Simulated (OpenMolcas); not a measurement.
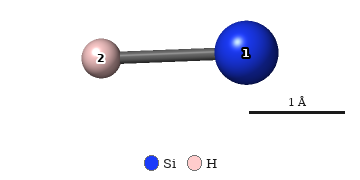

**Figure 1.** The input geometry (ball-and-stick view, seen at a tilt; atoms are numbered from 1 in the order of the input).

**Single-point calculation, with input and output: SiH**

SiH, multiplicity 2, computed with HF/6-311G, ROHF (OpenMolcas 26.06).

The geometry comes from this level: PBE0-D4/def2-TZVP.

**Input file**
```
&gateway
 baslib=$CurrDir
 coord
 2
 angstrom
 Si       0.000000       0.000000      -0.007580
 H        0.000000       0.000000       1.524140
 basis=6-311G
 group=NoSym

&seward

&scf
 uhf
 spin=2
 prorbitals=1 1

&rasscf
 fileorb=$Project.UnaOrb
 spin=2
 nactel=1 0 0
 inactive=7
 ras2=1
 outorbitals=Canonical
 orblisting=Nothing
```

Run as:
```bash
export MOLCAS_MEM=1860
pymolcas step1.input > step1.log
```

**The program's output**
```
--- Start Module: gateway ---

                                              &GATEWAY

                       available to each process: 1.9 GB of memory, 1 thread

 Basis Set     1 Label: SI.6-311G
 Basis set is read from library:.
 basistype.tbl is not found

 Basis Set     2 Label: H.6-311G
 Basis set is read from library:.
 basistype.tbl is not found

++    Symmetry information:
      ---------------------

                    Character Table for C1

                             E
                    a        1  x, y, xy, Rz, z, xz, Ry, yz, Rx, I
--

++    Basis set information:
      ----------------------

      Basis set label: SI.6-311G.........

      Electronic valence basis set:
      ------------------
      Associated Effective Charge  14.000000 au
      Associated Actual Charge     14.000000 au
      Nuclear Model: Point charge

      Shell  nPrim  nBasis  Cartesian Spherical Contaminant
         s      12       6        X
         p       9       5        X

      Basis set label: H.6-311G.........

      Electronic valence basis set:
      ------------------
      Associated Effective Charge   1.000000 au
      Associated Actual Charge      1.000000 au
      Nuclear Model: Point charge

      Shell  nPrim  nBasis  Cartesian Spherical Contaminant
         s       5       3        X
--

++    Molecular structure info:
      -------------------------

                    ************************************************
                    **** Cartesian Coordinates / bohr, angstrom ****
                    ************************************************

     Center  Label                x              y              z                     x              y              z
        1      SI1              0.000000       0.000000      -0.014324              0.000000       0.000000      -0.007580
        2      H2               0.000000       0.000000       2.880207              0.000000       0.000000       1.524140
--

            Nuclear Potential Energy              4.83670707 au

--- Stop Module: gateway /rc=_RC_ALL_IS_WELL_ ---

--- Start Module: seward ---

                                              &SEWARD

                       available to each process: 1.9 GB of memory, 1 thread

               SEWARD will generate:
                  Multipole Moment integrals up to order  2
                  Kinetic Energy integrals
                  Nuclear Attraction integrals (point charge)
                  One-Electron Hamiltonian integrals
                  Velocity integrals
                  Orbital angular momentum around (  0.0000   0.0000   0.0863 )
                  Velocity quadrupole around (  0.0000   0.0000   0.0863 )
                  Two-Electron Repulsion integrals

                   Integrals are discarded if absolute value <: 1.00E-14
                   Integral cutoff threshold is set to       <: 1.00E-16

            Nuclear Potential Energy              4.83670707 au

      Basis set specifications :
      Symmetry species         a
      Basis functions           24

--- Stop Module: seward /rc=_RC_ALL_IS_WELL_ ---
--- Module seward spent 1 second ---

--- Start Module: scf ---

                                                &SCF

                       available to each process: 1.9 GB of memory, 1 thread

++    Input section:
      --------------

      Header of the integral files:

      Cartesian coordinates in angstrom:
      -----------------------------------------------------
      No.  Label        X            Y            Z
      -----------------------------------------------------
       1   SI1        0.00000000   0.00000000  -0.00758000
       2   H2         0.00000000   0.00000000   1.52414000
      -----------------------------------------------------
      Nuclear repulsion energy =    4.83670707
--

++    Orbital specifications:
      -----------------------

      Symmetry species               1
                                     a
      Frozen orbitals                0
      Occupied orbitals alpha        8
      Occupied orbitals beta         7
      Secondary orbitals alpha      16
      Secondary orbitals beta       17
      Deleted orbitals               0
      Total number of orbitals      24
      Number of basis functions     24
--

      Molecular charge                           0.000

++    Optimization specifications:
      ----------------------------

      SCF Algorithm: Conventional USCF
      D(i)-D(i-1) density differences are used
      Number of density matrices in core                 5
      Maximum number of NDDO SCF iterations            400
      Maximum number of HF SCF iterations              400
      Threshold for SCF energy change             1.00E-09
      Threshold for density matrix                1.00E-04
      Threshold for Fock matrix                   1.50E-04
      Threshold for linear dependence             1.00E-09
      Threshold at which DIIS is turned on        1.50E-01
      Maximum depth in the DIIS procedure                5
      Maximum depth in the BFGS Hessian update          30
      Threshold at which QNR/C2DIIS is turned on  7.50E-02
      Threshold for Norm(delta) (QNR/C2DIIS)      1.00E-03
      All orbitals punched on: UHFORB
--

      Input vectors read from INPORB
      Orbital file label: *Guess orbitals

++ Convergence information
                               UHF SCF        iterations: Energy and convergence statistics

Iter     Tot. SCF        One-elec.       Two-elec.     Energy      Max Dij or  Max Fij      DNorm      TNorm      AccCon     Time
         Energy          Energy          Energy        Change      Delta Norm                                                in Sec.
   1  -289.381386707  -410.761426468   116.543332694   0.00E+00    1.01E-01*   8.42E-01*    4.58E+00   8.73E+01   None         0.
   2  -289.411184327  -410.677697233   116.429805839  -2.98E-02*   3.22E-02*   1.25E-02*    5.92E-01   8.72E+01   EDIIS        0.
   3  -289.412698373  -410.725367890   116.475962451  -1.51E-03*   1.24E-02*   5.24E-03*    1.87E-01   8.73E+01   c2DIIS       0.
   4  -289.412916629  -410.693887148   116.444263452  -2.18E-04*   8.37E-03*   1.46E-03*    3.72E-02   8.73E+01   QNRc2DIIS    0.
   5  -289.412935562  -410.698413174   116.448770546  -1.89E-05*   8.72E-03*   7.17E-04*    1.34E-02   8.73E+01   QNRc2DIIS    0.
   6  -289.412942457  -410.692472102   116.442822579  -6.90E-06*   1.42E-03*   2.44E-04*    1.27E-02   8.73E+01   QNRc2DIIS    0.
   7  -289.412942970  -410.693431861   116.443781824  -5.14E-07*   3.65E-03*   1.87E-04*    2.46E-03   8.73E+01   QNRc2DIIS    0.
   8  -289.412943648  -410.693785141   116.444134427  -6.77E-07*   5.88E-04    5.22E-05     7.08E-03   8.73E+01   QNRc2DIIS    0.
   9  -289.412943673  -410.694059072   116.444408333  -2.54E-08*   4.52E-05    6.25E-06     1.30E-03   8.73E+01   QNRc2DIIS    0.
  10  -289.412943673  -410.694045209   116.444394469  -4.08E-10    2.30E-05    2.75E-06     1.19E-04   8.73E+01   QNRc2DIIS    0.

       Convergence after  10 Iterations
--

 *****************************************************************************************************************************
 *                                             SCF/KS-DFT Program, Final results                                             *
 *                                                       Final Results                                                       *
 *****************************************************************************************************************************

::    Total SCF energy                               -289.4129436735
      One-electron energy                            -410.6940452088
      Two-electron energy                             116.4443944690
      Nuclear repulsion energy                          4.8367070663
      Kinetic energy (interpolated)                   289.3941190194
      Virial theorem                                    1.0000650485
      Total spin, S(S+1)                                0.7533625954
      Total spin, S                                     0.5016798867
      Max non-diagonal density matrix element           0.0000115741
      Max non-diagonal Fock matrix element              0.0000014918

      All orbitals with orbital energies smaller than  E(LUMO)+0.5 are printed

++    Molecular orbitals:
      -------------------

      Title: UHF orbitals (alpha)

      Molecular orbitals for symmetry species 1: a

          Orbital            1         2         3         4         5         6         7         8         9        10
          Energy          -68.8172   -6.1615   -4.2718   -4.2614   -4.2608   -0.6632   -0.3816   -0.2930   -0.0084    0.1494
          Occ. No.          1.0000    1.0000    1.0000    1.0000    1.0000    1.0000    1.0000    1.0000    0.0000    0.0000

          Orbital           11        12        13        14
          Energy            0.2516    0.2567    0.2793    0.3665
          Occ. No.          0.0000    0.0000    0.0000    0.0000

--

      All orbitals with orbital energies smaller than  E(LUMO)+0.5 are printed

++    Molecular orbitals:
      -------------------

      Title: UHF orbitals (beta)

      Molecular orbitals for symmetry species 1: a

          Orbital            1         2         3         4         5         6         7         8         9        10
          Energy          -68.8117   -6.1556   -4.2588   -4.2575   -4.2455   -0.6090   -0.3567    0.0113    0.0449    0.1605
          Occ. No.          1.0000    1.0000    1.0000    1.0000    1.0000    1.0000    1.0000    0.0000    0.0000    0.0000

          Orbital           11        12        13        14
          Energy            0.2580    0.2884    0.3165    0.3861
          Occ. No.          0.0000    0.0000    0.0000    0.0000

--

++    Molecular charges:
      ------------------

      Mulliken charges per centre and basis function type
      ---------------------------------------------------

                            SI1                     H2
                     alpha        beta       alpha        beta
      1s           2.9752      2.9198      0.5739      0.6415
      2px          1.0635      1.0000      0.0000      0.0000
      2pz          1.4509      1.4388      0.0000      0.0000
      2py          1.9365      1.0000      0.0000      0.0000
      Total        7.4261      6.3585      0.5739      0.6415
      Total             13.7846                  1.2154

      Charge            0.2154                 -0.2154

      Total electronic charge=   15.000000

      Total            charge=   -0.000000
--

++    Molecular orbitals:
      -------------------

      Title: Natural orbitals

      Molecular orbitals for symmetry species 1: a

          Orbital            1         2         3         4         5         6         7         8         9        10
          Energy          -68.7989   -6.1599   -4.2727   -4.2601   -4.2586   -0.3811   -0.6240   -0.1135    0.2315    0.4750
          Occ. No.          2.0000    2.0000    2.0000    2.0000    2.0000    1.9999    1.9985    1.0000    0.0015    0.0001

          Orbital           11        12        13        14        15        16        17        18        19        20
          Energy            4.2667    0.8267    5.7545    9.0311    1.0912    0.3907    0.6035   19.4660   70.0841    6.6943
          Occ. No.          0.0000    0.0000    0.0000    0.0000    0.0000    0.0000    0.0000    0.0000    0.0000    0.0000

          Orbital           21        22        23        24
          Energy            5.0774    8.8311    2.3598   58.6895
          Occ. No.          0.0000    0.0000    0.0000    0.0000

--

++    Molecular properties:
      ---------------------

      Charge (e):
                      =   -0.0000
      Dipole Moment (debye):
      Origin of the operator (angstrom)=    0.0000    0.0000    0.0457
                   X= -4.1180E-16               Y=  2.0552E-15               Z=  4.1703E-01           Total=  4.1703E-01
      Quadrupole Moment (debye*angstrom):
      Origin of the operator (angstrom)=    0.0000    0.0000    0.0457
                  XX= -1.1916E+01              XY=  1.1759E+00              XZ= -9.3220E-16              YY= -1.6127E+01
                  YZ=  1.6017E-15              ZZ= -1.7880E+01
      In traceless form (debye*angstrom)
                  XX=  5.0875E+00              XY=  1.7639E+00              XZ= -1.3983E-15              YY= -1.2291E+00
                  YZ=  2.4025E-15              ZZ= -3.8584E+00
--

--- Stop Module: scf /rc=_RC_ALL_IS_WELL_ ---
--- Module scf spent 1 second ---

--- Start Module: rasscf ---

                                              &RASSCF

                       available to each process: 1.9 GB of memory, 1 thread

      Header of the ONEINT file:
      --------------------------

      OrdInt status: non-squared

      Cartesian coordinates in angstrom:
      -----------------------------------------------------
      No.  Label        X            Y            Z
      -----------------------------------------------------
       1   SI1        0.00000000   0.00000000  -0.00758000
       2   H2         0.00000000   0.00000000   1.52414000
      -----------------------------------------------------
      Nuclear repulsion energy =    4.83670707

++    Wave function specifications:
      -----------------------------

      Number of closed shell electrons          14
      Number of electrons in active shells       1
      Max number of holes in RAS1 space          0
      Max nr of electrons in RAS3 space          0
      Number of inactive orbitals                7
      Number of active orbitals                  1
      Number of secondary orbitals              16
      Spin quantum number                      0.5
      State symmetry                             1
--

++    Orbital specifications:
      -----------------------

      Symmetry species                           1
                                                 a
      Frozen orbitals                            0
      Inactive orbitals                          7
      Active orbitals                            1
      RAS1 orbitals                              0
      RAS2 orbitals                              1
      RAS3 orbitals                              0
      Secondary orbitals                        16
      Deleted orbitals                           0
      Number of basis functions                 24
--

++    CI expansion specifications:
      ----------------------------

      Number of CSFs                             1
      Number of determinants                     1
      Number of root(s) required                 1
      Root chosen for geometry opt.              1
      CI root used                               1

      highest root included in the CI            1
      max. size of the explicit Hamiltonian      1
--

++    Optimization specifications:
      ----------------------------

      RASSCF algorithm: Conventional
      Maximum number of macro iterations       200
      Maximum number of SX iterations          100
      Threshold for RASSCF energy            1.000E-08
      Threshold for max MO rotation          1.000E-01
      Threshold for max BLB element          1.000E-04
      Level shift parameter                  5.000E-01
      Make Quasi-Newton update
--

      The MO-coefficients are taken from the file:
      step1.UnaOrb
      Title:UHF natural orbitals

      Total molecular charge    0.00

      ************************************************************************************************************************
      *                                            Wave function control section                                             *
      ************************************************************************************************************************

                                         RASSCF iterations: Energy and convergence statistics
                                         ----------------------------------------------------

          iter iter root      energy       change     param      element    value   shift minimum  type update hh:mm:ss
 Nr of preliminary CI iterations:   1
        1   1   24    1  -289.41214862    0.00E+00  -7.70E-04    7   9 1 -1.25E-03*  0.23   0.00    SX    NO    0:00:00
        2   1   24    1  -289.41215117   -2.54E-06*  3.52E-04    7   9 1 -5.79E-04*  0.23   0.00    SX    NO    0:00:00
        3   1   19    1  -289.41215175   -5.81E-07* -1.73E-04    7   9 1 -2.66E-04*  0.23   0.00    SX    NO    0:00:00
        4   1   18    1  -289.41215189   -1.46E-07*  8.95E-05    7   9 1 -1.23E-04*  0.23   0.00    SX    NO    0:00:00
        5   1   17    1  -289.41215193   -3.87E-08*  9.66E-05    7   9 1 -5.71E-05   0.23   2.08    LS   YES    0:00:00
        6   1   11    1  -289.41215195   -1.43E-08* -5.90E-06    7   9 1  1.39E-05   0.23   1.00    QN   YES    0:00:00
        7   1   10    1  -289.41215195   -2.72E-10   5.03E-06    7   9 1  6.44E-06   0.23   1.76    QN   YES    0:00:00
      Convergence after  7 iterations
        8   1   10    1  -289.41215195   -6.83E-11   5.03E-06    3  19 1 -2.01E-06   0.23   1.76    QN   YES    0:00:00

      ************************************************************************************************************************
                                                      Wave function printout:
                       occupation of active orbitals, and spin coupling of open shells (u,d: Spin up or down)
      ************************************************************************************************************************

      Note: transformation to natural orbitals
      has been made, which may change the order of the CSFs.

      printout of CI-coefficients larger than  0.05 for root  1
      energy=    -289.412152
      conf/sym  1     Coeff  Weight
             1  u   1.00000 1.00000

      Natural orbitals and occupation numbers for root  1
      sym 1:   1.000000

      ************************************************************************************************************************
      *                                                    Final results                                                     *
      ************************************************************************************************************************

++    Final optimization conditions:
      ------------------------------

      Average CI energy                            -289.41215195
      RASSCF energy for state  1                   -289.41215195
      Super-CI energy                                -0.00000000
      RASSCF energy change                           -0.00000000
      Max change in MO coefficients               1.006E-05
      Max non-diagonal density matrix element     5.032E-06
      Maximum BLB matrix element                 -2.013E-06
      (orbital pair   3,  19 in symmetry   1)
      Norm of electronic gradient            4.151E-06
--

      Final state energy(ies):
      ------------------------

::    RASSCF root number  1 Total energy:   -289.41215195
      Von Neumann Entropy (Root   1) =  0.50000

      Mulliken population analysis for root number:  1
      -----------------------------------------------

++    Molecular charges:
      ------------------

      Mulliken charges per centre
      ---------------------------

                SI1     H2
      Total   13.7858  1.2142

      N-E      0.2142 -0.2142

      Total electronic charge=   15.000000

      Total            charge=   -0.000000
--

      Expectation values of various properties for root number:  1
      -----------------------------------------------------------

++    Molecular properties:
      ---------------------

      Charge (e):
                      =   -0.0000
      Dipole Moment (debye):
      Origin of the operator (angstrom)=    0.0000    0.0000    0.0457
                   X= -5.0104E-15               Y=  5.4957E-16               Z=  3.9863E-01           Total=  3.9863E-01
      Quadrupole Moment (debye*angstrom):
      Origin of the operator (angstrom)=    0.0000    0.0000    0.0457
                  XX= -1.1922E+01              XY=  1.1796E+00              XZ= -1.2820E-15              YY= -1.6147E+01
                  YZ=  6.9742E-15              ZZ= -1.7863E+01
      In traceless form (debye*angstrom)
                  XX=  5.0825E+00              XY=  1.7694E+00              XZ= -1.9230E-15              YY= -1.2540E+00
                  YZ=  1.0461E-14              ZZ= -3.8285E+00
--

      Mulliken spin population analysis for root number:  1
      ---------------------------------------------------

++    Molecular charges:
      ------------------

      Mulliken spin population per centre
      ---------------------------

                SI1     H2
      Total    1.0000 -0.0000

      Total electronic spin=    1.000000
--

      Canonical orbitals are written to the RASORB file
      Natural orbitals for root   1 are written to the RASORB.1 file
      Spin density orbitals for root   1 are written to the SPDORB.1 file

--- Stop Module: rasscf /rc=_RC_ALL_IS_WELL_ ---
--- Module rasscf spent 1 second ---

.##################.
.# Happy landing! #.
.##################.

    Timing: Wall=3.84 User=2.89 System=0.76
```

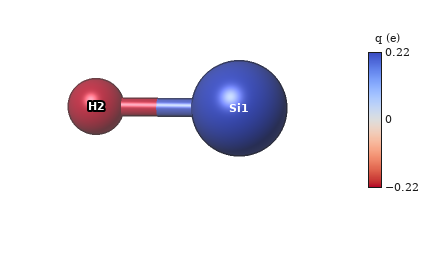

**Figure 2.** Mulliken charges, as the colour of each atom (ball-and-stick view, seen at a tilt; atoms are numbered from 1 in the order of the input). By element: Si +0.21 and H −0.21 e.

**Key numbers**

| quantity | value |
| --- | --- |
| outcome | converged |
| total energy | −289.412152 hartree |
| basis functions | 24 |
| dipole moment | 0.40 debye |
| hardware | 1 thread of AMD EPYC (Zen 3), 192 GiB of memory available, shared host |
| wall time | 4.2 s |
| peak memory | 0.37 GiB |
